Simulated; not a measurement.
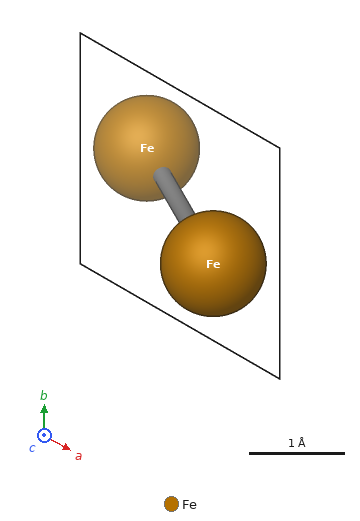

*The input geometry (ball-and-stick view of the cell of the calculation, along the c axis). An atom can appear more than once, as a periodic image.*

Near neighbours in the periodic cell (some may lie outside the picture): Fe has 12 Fe at 2.38 to 2.43 Å.

Run report: Fe, single-point calculation

- system: Fe (2 atoms in the cell)
- method: DFT, PBEsol, all-electron PAW with datasets made for the crystal, scalar-relativistic, spin-polarised

It belongs to a series of runs on one base structure; here: volume scaled by 1, crystal datasets.

**Log**
```
hamiltonian.pseudopotentials.datasets: crystal makes datasets for this crystal and solves the spheres of its atoms anew in each pass: cutoff 360.0 eV, the density's 1440.0 eV; recipe 03b0eea3bb82.33, for an error of 0.50 meV an atom under PBE, 1.0 meV for the cell; an energy difference from a run of another recipe may be off by several times the error for the cell, under r2SCAN by more, where some 0.1 meV an atom stays at smaller errors; Fe in spheres of 1.185 Å, 16 of its electrons in bands
Engine: dft, x86_64-unknown-linux-gnu
Pseudopotentials: kind: all_electron
Pseudopotential: Fe, paw, valence charge 16, recommended cutoff 360 eV (normal), crystal/all_electron/pbesol/scalar/gaussian/Fe, Koelling and Harmon's equation, gaussian nucleus
Functional definition: PBEsol
  exchange = pbesol_x
  correlation = pbesol_c
a search for the magnetic state begins, with frozen cores and fixed partial waves. It gives no result and prints no iterations
the search for the magnetic state of this step took 11 SCF iterations with frozen cores. It stayed in its first state, in which the spheres begin
Crystal: 2 atoms, lattice volume = 19.640 Å³
Basis set: ecut = 360 eV, 311 PW (Γ), exchange–correlation on 32×32×48 points (8 copies of the dense FFT grid, shifted against one another)
Bands: 23, of which v1, the nominal top of the filled ones, is band 16 counted from 1 (15 counted from 0)
Symmetry: 24 space group operations
Space group: P63/mmc (ITA 194), of the structure as read, at distance tolerance 2.7e-5 Å
Magnetic group: BNS 194.263 (UNI 1493), of the structure as read, at distance tolerance 2.7e-5 Å
k-points: 240 of 3971
Non-local potential: Fe, projectors of the file, l = 0: 2, l = 1: 2, l = 2: 2
PAW form: soft (Blöchl's): semilocal exchange-correlation on the pseudo side does not see the compensation charge
PAW one-centre angular grid: Fe, 590 points (default); XC on its mesh's 1887 points in the sphere
Initial density: read from a saved state, or passed on in memory by an earlier SCF of this step, an earlier step, the calling program or the single point that the run made first
Starting moments: Σ|m| = 5 μB on 2 of 2 sites; this step starts from the density that it was given
Initial wavefunctions: pseudopotential atomic-orbital guess
Functional: x = pbesol(κ = 0.804, μ = 0.12345679012345678), c = pbesol(β = 0.046)
iter 1 solved again at ethr=8.74e-5 eV; its pass at ethr=1.00e-1 eV (dr2=2.80e-2 eV) is discarded
SCF iter   1: F=—  HF=-69205.129819 eV  |F-HF|=—  |Δ(HF+E_count)|=         —  Δρ=1.27e-2 (↑1.27e-2 ↓1.27e-2)  dr2=3.39e-2  dr2_m=5.74e-13  M=0.000 μB ∫|m|=0.000 μB  β_m=0.30  ethr=8.74e-5  ⟨swp⟩=3.6  Hψ=64106  notcnv=0
preconditioner: auto → none  [metal: Δε(μ)=0.022 eV  Ē_g=9.772 eV  σ=0.080 eV  W_gap=0.07  n_scr=2 (ndim 8)  ℏωp=33.5 eV  f_vac=0.000  D(μ)=2.31/eV (n_scr^D=34)]
SCF iter   2: F=—  HF=-69205.062393 eV  |F-HF|=—  |Δ(HF+E_count)|=   6.74e-2  Δρ=1.36e-2 (↑1.36e-2 ↓1.36e-2)  dr2=6.33e-2  dr2_m=4.64e-13  M=0.000 μB ∫|m|=0.000 μB  β_m=0.45  ethr=8.74e-5  ⟨swp⟩=3.0  Hψ=26504  notcnv=0
SCF iter   3: F=—  HF=-69205.036513 eV  |F-HF|=—  |Δ(HF+E_count)|=   2.59e-2  Δρ=3.21e-3 (↑3.21e-3 ↓3.21e-3)  dr2=3.20e-3  dr2_m=2.80e-13  M=0.000 μB ∫|m|=0.000 μB  β_m=0.45  ethr=8.74e-5  ⟨swp⟩=2.9  Hψ=25820  notcnv=0
iter 4 solved again at ethr=6.89e-7 eV; its pass at ethr=9.99e-6 eV (dr2=2.21e-4 eV) is discarded
SCF iter   4: F=—  HF=-69205.032232 eV  |F-HF|=—  |Δ(HF+E_count)|=   4.28e-3  Δρ=8.01e-4 (↑8.01e-4 ↓8.01e-4)  dr2=2.09e-4  dr2_m=1.70e-13  M=0.000 μB ∫|m|=0.000 μB  β_m=0.45  ethr=6.89e-7  ⟨swp⟩=2.0  Hψ=49256  notcnv=0
SCF iter   5: F=—  HF=-69205.032382 eV  |F-HF|=—  |Δ(HF+E_count)|=   1.50e-4  Δρ=4.65e-4 (↑4.65e-4 ↓4.65e-4)  dr2=6.33e-5  dr2_m=1.22e-13  M=0.000 μB ∫|m|=0.000 μB  β_m=0.73  ethr=6.54e-7  ⟨swp⟩=2.0  Hψ=19306  notcnv=0
SCF iter   6: F=—  HF=-69205.032465 eV  |F-HF|=—  |Δ(HF+E_count)|=   8.28e-5  Δρ=3.03e-5 (↑3.03e-5 ↓3.03e-5)  dr2=4.73e-7  dr2_m=3.84e-14  M=0.000 μB ∫|m|=0.000 μB  β_m=0.86  ethr=1.98e-7  ⟨swp⟩=2.4  Hψ=19524  notcnv=0
SCF iter   7: F=-69205.032465 eV  HF=-69205.032465 eV  |F-HF|=4.47e-9  |Δ(HF+E_count)|=   2.42e-8  Δρ=4.03e-6 (↑4.02e-6 ↓4.03e-6)  dr2=9.12e-9  dr2_m=1.60e-14  M=0.000 μB ∫|m|=0.000 μB  ethr=1.48e-9  ⟨swp⟩=3.0  Hψ=23042  notcnv=0
WARN: the starting moments were not kept: the SCF closed with an absolute magnetisation of 2.7e-7 μB, where they sum to 5 μB in size (2 sites). That is at most 0.1 of that sum. Measured as dr2_m measures the in/out step, that magnetisation stands 5.3e-14 eV from none, at or under the dr2_threshold of 6.2e-8 eV: it is no larger than a step whose dr2_m would equal this threshold. The system may hold no moment; this SCF shows only that its start led to no more than that. This SCF took its magnetisation from a saved state (the deck's checkpoint.read, a session's seed or a resume), or from the single point or search that the run made first, and not from the starting moments. Where the run's atoms have moved since that state, how it is taken is a key of its own (checkpoint.density_extrapolation: follow_atoms, where typed, takes the whole of its magnetisation to them with its atoms, but for some exceptions; the density_extrapolation keyword of a session's seed is the same key). To be rid of a resumed run's state, run its deck in a fresh run directory. To be rid of the state of a single point that the run made first, give starting moments in the input or, where a deck that gives them still makes one, type scf.lower_state_search: off. To try another start, run it without that state. A second SCF, from the converged charge density, with the starting moments and any scf.initial_density.shell_occupations laid on it anew, would have followed, and was not run: the deck does not ask for one (magnetization.retry_lost_moments is false, the default). To let it run, set magnetization.retry_lost_moments: true and run the deck again, where that key's refused combinations let it; where memory then withholds it, that run's warning says so.
SCF 1 converged in 7 iterations: F = -69205.032472 eV  dr2 = 9.12e-9
  Residual-converged pass: ⟨swp⟩=3.1  Hψ=22036  notcnv=0  max |occ|·‖R‖ = 5.2e-6 eV (tolerance 5.3e-6 eV)  dr2=9.21e-9  dr2_m=1.60e-14  dr2_onsite=6.11e-9  max |Δocc| = 3.6e-9
  greatest PAW one-centre occupation: 1.004 electrons in one spin orbital (limit 2), on the Fe atom at site 1 (counted from 0), in its partial waves of l = 1
```

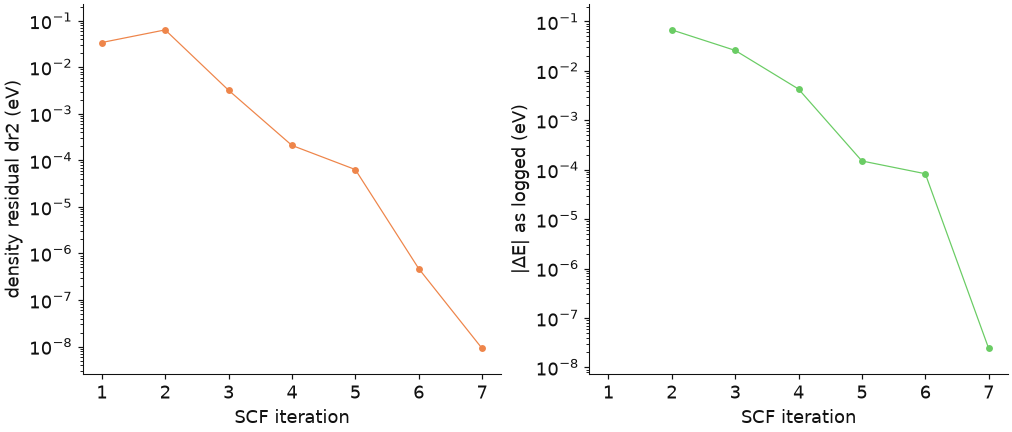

*Convergence of the self-consistent field: density residual dr2 and size of the energy change against the SCF iteration.*

The residual falls almost steadily, with no more than small rises.

```
SCF converged after 7 iterations
Magnetization: 0.0000 μB (16.0000 up, 16.0000 down)
Absolute magnetization: 0.0000 μB (∫|ρ↑−ρ↓|)
Spin contamination: -0.1288 ħ² per cell (⟨S²⟩ above its minimum at these occupations)
Per-site moments (μB) at R_I (Å): [(1.2780894952617616e-7, 0.9811901501092639), (1.2780894958972155e-7, 0.9811901501092639)]
Free energy (F): -69205.032472 eV
Harris-Foulkes:  -69205.032472 eV  (|F-HF|=4.47e-9)
Internal energy: -69204.983446 eV  (E = F + TS)
E sigma→0 (E₀):  -69205.007959 eV
Entropy (-TS):   -0.049026 eV (-24.513 meV/atom)
Past the cutoff: the bands carry plane waves up to 1.75 times it, of which those up to 1.5 times it add -0.000568 eV an atom, each by itself; the spheres take 0.000233 eV an atom off the energy for waves past 1.75 times it
By the cutoff:   a pressure is off by up to 0.008 GPa (1.2 times the spheres' own share and the shells' term, over an atom's volume, and 0.004 GPa: a bound that held against runs at twice the plane waves)
Past the cutoffs: a stress includes -0.0003 GPa for waves and charges beyond them, in addition to the slope of what the spheres take
In the spheres:  the bands' charges fall short by 7.1e-7 e at most (sound up to 1e-3)
Fermi energy:    22.014036 eV
--- Per-component energies (eV) ---
  E_band       = -323.230886
  E_kinetic    = 349.848897
  E_local      = -2427.552402  (includes V_loc(G=0)·N_el)
  E_nonlocal   = -556.031223
  E_hartree    = 1319.845060
  E_xc         = -110.089399
  E_vxc        = -143.917214  (∫ρ·V_xc dr)
  E_paw        = -70684.891899  (= ΣΔE_a)
  E_vpaw       = -8060.146907  (= ΣTr[D̂ρ^β])
  E_ewald      = -4970.997278
  E_smearing   = -0.049026  (= −TS)
  E_closure    = 7874.884798  (closes the sum)
  Σ components = -69205.032472   (vs F -69205.032472, Δ=0.00e0)
  The terms above E_closure are by the made datasets' own strengths, without shells solved beside the bands.
--- Forces (eV/Å), atoms counted from 1 ---
  atom   1  Fe    -0.00000000     0.00000000     0.00000000
  atom   2  Fe     0.00000000    -0.00000000    -0.00000000
  max |Σ_I F_I| component: 4.63e-18 eV/Å
--- Stress (GPa, compression-positive) ---
       -0.105603       0.000000      -0.000000
        0.000000      -0.105603      -0.000000
       -0.000000      -0.000000      -0.147442
  P = ⅓ Tr σ = -0.1195 GPa (-1.195 kbar)
--- Band table (eV; the first three rows and the last of 480) ---
  k-point 0 ↑: bands = ["-65.0038", "-64.8439", "-31.5250", "-30.8994", "-30.8994", "-30.7889", "-30.7889", "-30.7734", "12.7473", "16.7729", "20.2506", "20.2506", "20.3886", "20.7514", "20.7514", "21.1221", "21.1221", "22.4418", "22.7864", "22.7864", "31.1138"]
  k-point 1 ↑: bands = ["-65.0006", "-64.8472", "-31.5102", "-30.8972", "-30.8972", "-30.7911", "-30.7911", "-30.7890", "12.8433", "16.7636", "20.2074", "20.2074", "20.3523", "20.7119", "20.7119", "21.2119", "21.2119", "22.1379", "22.7864", "22.7864", "31.5777"]
  k-point 2 ↑: bands = ["-64.9912", "-64.8567", "-31.4668", "-30.8907", "-30.8907", "-30.8346", "-30.7977", "-30.7977", "13.1269", "16.7133", "20.1246", "20.1246", "20.2497", "20.6055", "20.6055", "21.4199", "21.4303", "21.4303", "22.7758", "22.7758", "32.7933"]
  k-point 239 ↓: bands = ["-64.8324", "-64.8310", "-31.3582", "-31.3552", "-31.1889", "-31.1556", "-30.9015", "-30.8965", "18.2277", "18.2984", "18.6689", "18.6745", "19.6171", "19.6636", "21.1881", "21.3747", "22.8006", "22.8508", "28.7220", "28.9915", "30.9391"]
```

This output came from the following input.

**The input**
```yaml
crystal:
  lattice:
    - [2.4295287504, 0.0, 0.0]
    - [-1.2147643752, 2.1040336171, 0.0]
    - [0.0, 0.0, 3.8420853004]
  atoms:
    - { symbol: Fe, position: [0.3333333333, 0.6666666667, 0.25], spin: 2.5 }
    - { symbol: Fe, position: [0.6666666667, 0.3333333333, 0.75], spin: 2.5 }
magnetization:
  spin_polarized: true
kpoints:
  mp_grid: { grid: [19, 19, 11] }
scf:
  occupations: { method: fermi_dirac, width: 0.08 }
hamiltonian:
  xc: pbesol
  pseudopotentials: { kind: all_electron, datasets: crystal }
output:
  forces: true
  stress: true
  eigenvalues: true
```

Run as:
```bash
dft run input.yaml --threads 1 --pin off --max-ram 3072MiB --backend cpu --events-out ev --progress --plain --runs-dir out
```

**Summary**

| quantity | value |
| --- | --- |
| outcome | converged |
| space group (tolerance 0.01 Å) | P6₃/mmc (194) |
| electrons in bands (core shells apart) | 32 |
| free energy | −69205.0325 eV |
| Fermi energy | 22.014 eV |
| net moment of the cell | 0.00 μB |
| integrated absolute moment | 0.00 μB |
| pressure | −0.12 GPa |
| largest force (length of the vector) | under 0.001 eV/Å |
| hardware | 1 thread of AMD EPYC (Zen 5), 32 GiB of memory available, shared host |
| wall time | 28 s |
| peak memory | 1.2 GiB |

Warnings of the run: some starting moments were not kept.
